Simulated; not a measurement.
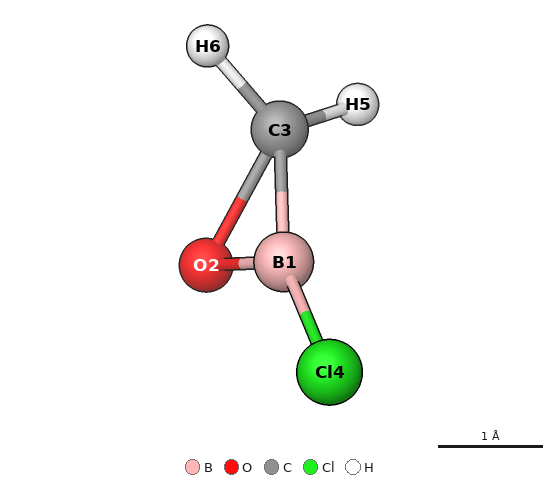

The atoms are numbered. The geometry was computed by an optimisation with PBE0-D4/def2-TZVP.

Give these bond angles: O2–B1–C3, O2–B1–Cl4, C3–B1–Cl4, B1–O2–C3, B1–C3–O2, B1–C3–H5, O2–C3–H5, H5–C3–H6.

```csv
angle,degrees
O2–B1–C3,64.4
O2–B1–Cl4,137.9
C3–B1–Cl4,157.6
B1–O2–C3,63.5
B1–C3–O2,52.1
B1–C3–H5,122.3
O2–C3–H5,112.3
H5–C3–H6,114.8
```

A run of the PBE0-D4/def2-TZVP relaxation behind this (6 atoms in its input) took 5.5 s of wall time on 4 threads of Arm Neoverse V1. The host was shared, and the program was a development build.
